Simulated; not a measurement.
# Band structure of RhCl₃ monolayer

RhCl₃ monolayer, with a = 5.995 Å in the plane. These bands were taken from a PBE calculation by the program (a plane-wave cutoff of 420 eV and 12 × 12 × 1 k-points). Zero is the top of the valence band.

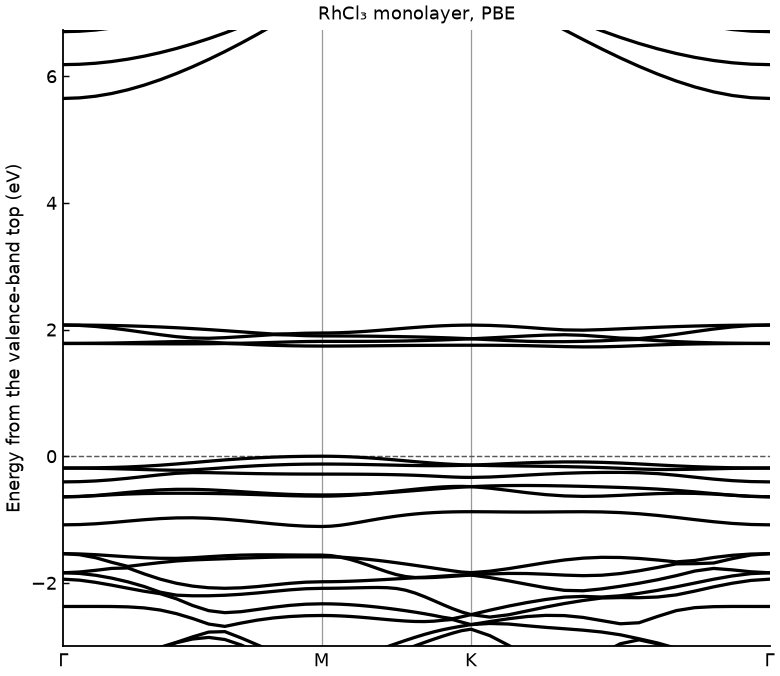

## Read from the plot

1. Where on the path is the highest filled state?
2. Where does the lowest empty state lie?
3. Is the gap on this path direct, and how large is it?

## Answers

1. At M.
2. Between K and Γ (about 37 % of the way from K). Another minimum, at M, lies only 13 meV higher.
3. Indirect, 1.73 eV; the smallest vertical gap is 1.74 eV.

PBE as a rule gives too small a gap, so the measured one is probably larger. The run leaves out spin–orbit coupling, which splits some of these bands by up to a few tenths of an eV.

The run (SCF, bands and DOS, PBE-D3(BJ), RhCl3, 8 atoms, k-mesh 12×12×1, cutoff 420 eV) took 41 s on 2 threads of Intel Xeon Platinum 8488C (Sapphire Rapids), shared host.
